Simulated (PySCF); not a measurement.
```xyz
18
charge 0, multiplicity 1
C    -2.4448   -0.2719    1.0328
C    -1.5475   -1.0047    0.1283
C    -0.2224   -0.2362    0.0455
C     0.8498   -1.1205   -0.3615
C     2.1883   -0.4004   -0.5029
N     3.2853   -0.9907   -0.2208
C     2.0225    0.9968   -1.0220
N     2.2335    2.0422   -1.4360
H    -2.6287    0.7236    0.6694
H    -3.3901   -0.7551    1.2549
H    -1.9590   -0.2036    1.9909
H    -1.3903   -2.0072    0.4662
H    -2.0839   -1.1373   -0.8311
H    -0.2669    0.6246   -0.6353
H    -0.0597    0.1275    1.0405
H     0.5435   -1.5567   -1.2957
H     1.1590   -1.9691    0.2577
H     4.1160   -0.4291   -0.3209
```

Geometry: a frame of a GFN2-xTB molecular-dynamics simulation, not a minimum.

Work out the structure from the coordinates.

It has 18 atoms: 6 carbon, 10 hydrogen and 2 nitrogen (C₆H₁₀N₂). SMILES: `[H]/N=C(\C#N)CCCC`. It has no ring. Among its groups: nitrile, imine. Coordination, clear cases only: 4 C tetrahedral; 1 C trigonal planar; 1 N bent.

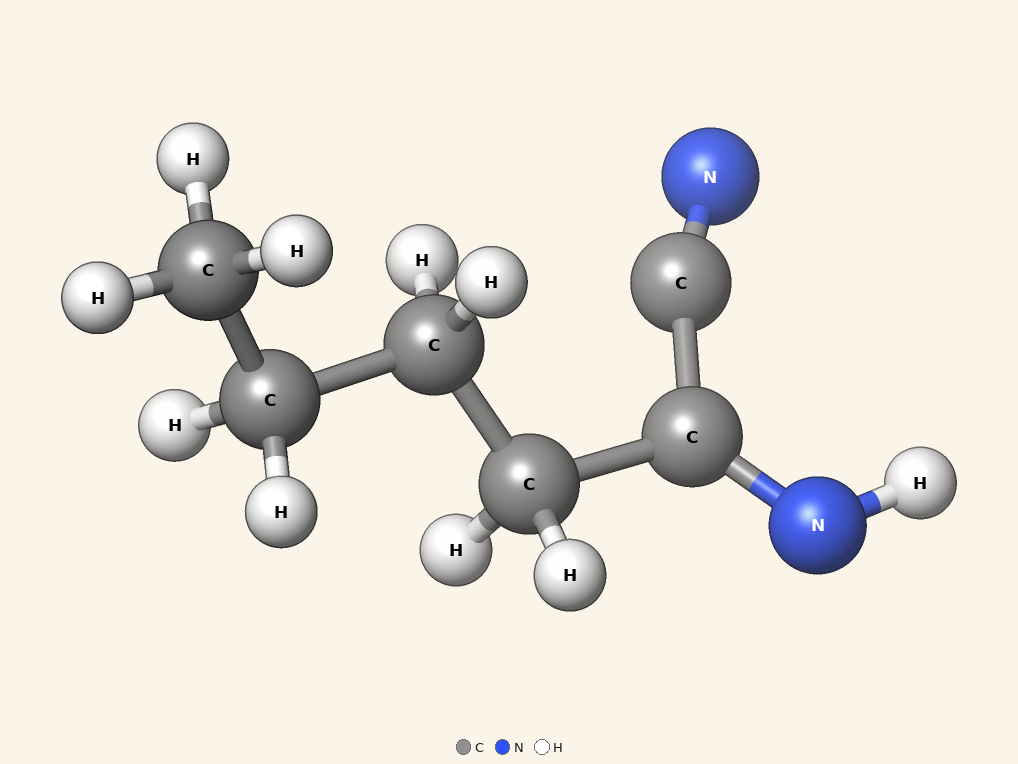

Timing: the PBE0/pcSseg-1 NMR shielding run behind this (18 atoms in its input) needed 23 s of wall time on one thread of Intel Xeon Platinum 8488C, with a peak memory of 0.83 GiB. The host was shared with other jobs, which can slow a run.
